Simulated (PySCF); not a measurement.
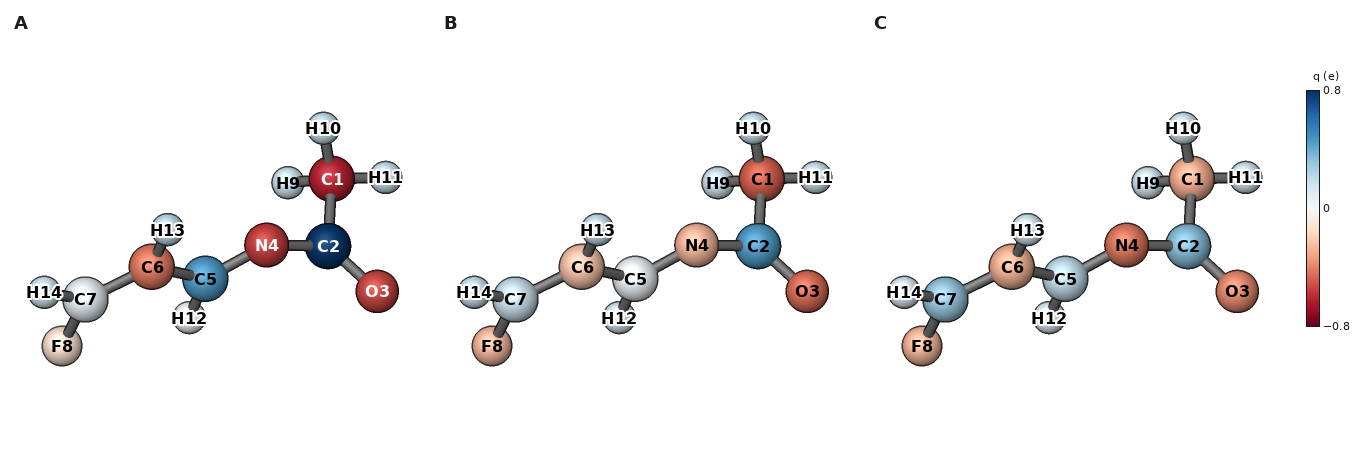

Atomic charges of one calculation by 3 schemes, on one colour scale. Computed geometry: GFN2-xTB optimisation. No frequency run is at hand to confirm it as a minimum. Level of theory: PBE0/pcSseg-1 (PySCF 2.14.0).

The schemes are ESP-fitted, IAO, Mulliken. Which panel shows which?

Answer. A ESP-fitted, B IAO, C Mulliken.

List the charges (e), one line for each set of equivalent atoms.

| atom | ESP-fitted | IAO | Mulliken |
| --- | --- | --- | --- |
| C1 | −0.62 | −0.48 | −0.29 |
| C2 | 0.79 | 0.45 | 0.34 |
| O3 | −0.54 | −0.45 | −0.38 |
| N4 | −0.55 | −0.26 | −0.42 |
| C5 | 0.46 | 0.05 | 0.20 |
| C6 | −0.42 | −0.22 | −0.27 |
| C7 | 0.08 | 0.17 | 0.30 |
| F8 | −0.13 | −0.25 | −0.26 |
| H9 | 0.16 | 0.16 | 0.13 |
| H10 | 0.18 | 0.17 | 0.14 |
| H11 | 0.17 | 0.17 | 0.14 |
| H12 | 0.04 | 0.14 | 0.11 |
| H13 | 0.20 | 0.19 | 0.14 |
| H14 | 0.16 | 0.17 | 0.12 |

Cost: the PBE0/pcSseg-1 NMR shielding run behind this (14 atoms in its input) needed 25 s of wall time on one thread of Arm Neoverse V1, with a peak memory of 0.73 GiB. The host was shared with other jobs.
